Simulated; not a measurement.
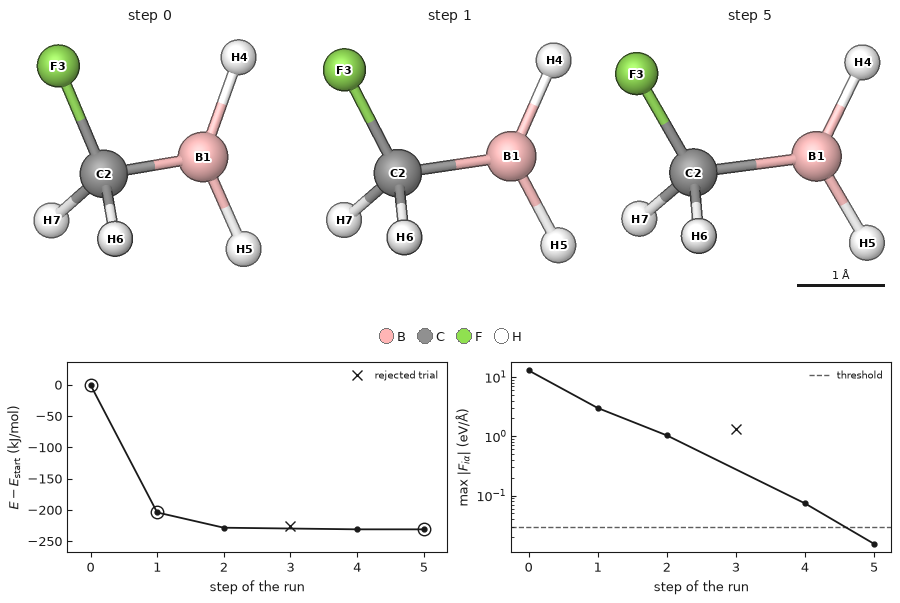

Frames of a relaxation of CH4BF, marked on the history of the run. The picture is a ball-and-stick view, seen at a tilt.

Method: RKS PBE-D4/def2-SVP.

The input:
```yaml
crystal:
  periodic: [false, false, false]
  atoms:
    - {symbol: B, position_ang: [-0.604979, 0.086668, -0.408861]}
    - {symbol: C, position_ang: [0.432215, -0.045291, 0.285892]}
    - {symbol: F, position_ang: [0.452548, -1.364448, 0.780351]}
    - {symbol: H, position_ang: [-1.345846, -0.885061, -0.515311]}
    - {symbol: H, position_ang: [-0.640125, 1.216582, -0.843718]}
    - {symbol: H, position_ang: [0.376465, 0.774900, 1.115165]}
    - {symbol: H, position_ang: [1.329722, 0.216650, -0.413518]}
basis:
  gaussian: {orbitals: def2-SVP}
hamiltonian: {xc: pbe, dispersion: d4}
relax: {f_tol: 0.03, max_steps: 250}
```

Run as
```bash
dft run in.yaml --threads 2 --pin off --events-out ev --progress --plain --max-ram 4352MiB
```

**What happens along the run?**

H4 moves most after the best rigid fit: 0.31 Å. By element the largest moves are H 0.31 Å, F 0.28 Å, B 0.17 Å, C 0.13 Å. Some distances before and after: B1–C2 1.255 → 1.552 Å, C2–H6 1.168 → 1.122 Å, C2–F3 1.409 → 1.387 Å, B1–H4 1.227 → 1.215 Å. Bond angles that change, for instance: H4–B1–H5 133.7° → 120.2°, B1–C2–F3 107.7° → 116.8°, C2–B1–H5 108.7° → 117.2°. After 4 accepted moves (5 points after the start) the energy has fallen by 230.9 kJ/mol. Largest force component: 13 eV/Å at the start, 0.015 eV/Å at the end. The line search rejected the trial step at point 3 of the run, counted from 0. From step 0 to 1: H4 moves most (0.19 Å), energy −203.9 kJ/mol. From step 1 to 5: H atoms move most (0.11 Å), energy −27.0 kJ/mol.

Timing: the run behind this (7 atoms in its input) took 8.5 s (wall time) on 2 threads of Intel Xeon Platinum 8259CL. The host was shared, so the time is rough. The program was a development build.
